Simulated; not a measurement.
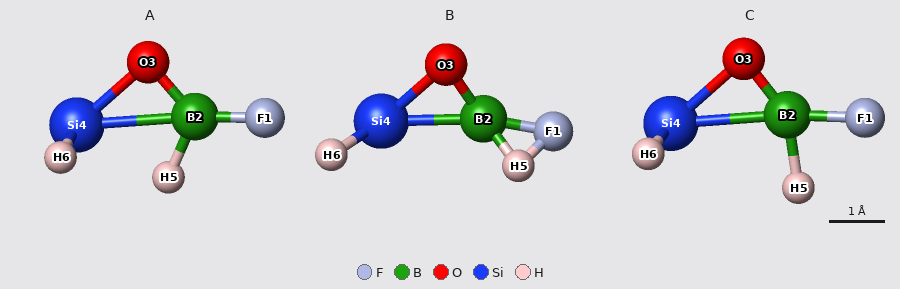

3 geometries from one relaxation of BSiH₂OF, in shuffled order. The picture is a ball-and-stick view, seen face on.

All numbers below come from an electronic-structure code, RKS PBE-D4/def2-SVP. Settings: force threshold 0.03 eV/Å; at most 250 steps.

Order the frames from highest to lowest energy.

Answer. B, C, A. They are steps 0, 4, 16, at +6.347 eV, +1.436 eV relative to the last. After 15 accepted moves (16 points after the start) the energy has fallen by 6.347 eV. The largest force component goes from 9.3 to 0.03 eV/Å. The line search rejected the trial step at point 7 of the run, counted from 0. H5 moves most after the best rigid fit: 1.12 Å. Largest moves by element: H 1.12 Å, F 0.68 Å, O 0.33 Å, B 0.31 Å, Si 0.18 Å. Among the contacts that change: F1–H5 1.009 → 2.217 Å, Si4–H5 2.713 → 1.944 Å, B2–Si4 1.887 → 2.244 Å, B2–H5 1.150 → 1.294 Å. Bond angles that change, for instance: F1–B2–H5 47.9° → 115.5°, Si4–B2–H5 124.8° → 59.7°, B2–Si4–H6 124.7° → 89.9°.

Cost: the run behind this (6 atoms in its input) took 29 s (wall time) on 2 threads of Intel Xeon Platinum 8175M. Launch command: `dft run in.yaml --threads 2 --pin off --events-out ev --progress --plain --max-ram 4352MiB`. The host was shared, so the time is rough. The program was a development build.
